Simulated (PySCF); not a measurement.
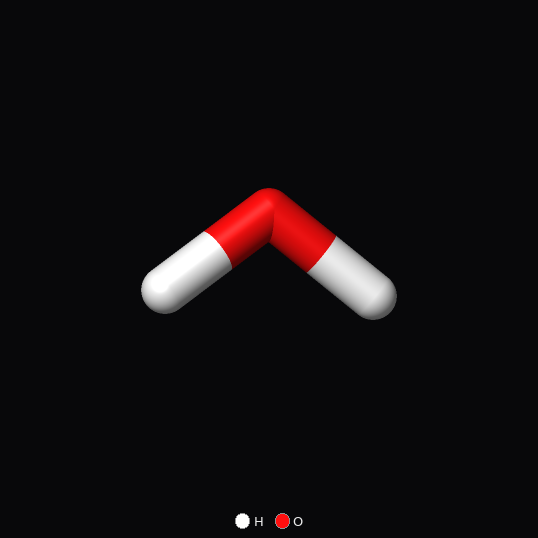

Rendered structure (stick style). Every bond is drawn as one stick, whatever its order.

The geometry was computed by an optimisation with PBE0-D4/def2-TZVP. No frequency run is at hand to confirm it as a minimum.

### Give the formula.

H₂O, 3 atoms: 2 hydrogen and 1 oxygen.

### Give the symmetry (Schoenflies symbol).

C2v.

### Count the bonded pairs by element.

2 O–H. Sticks follow a distance rule.

Timing: the PBE0-D4/def2-TZVP relaxation behind this (3 atoms in its input) took 7.7 s of wall time on 4 threads of Intel Xeon at 2.5 GHz. The host was shared with other jobs.
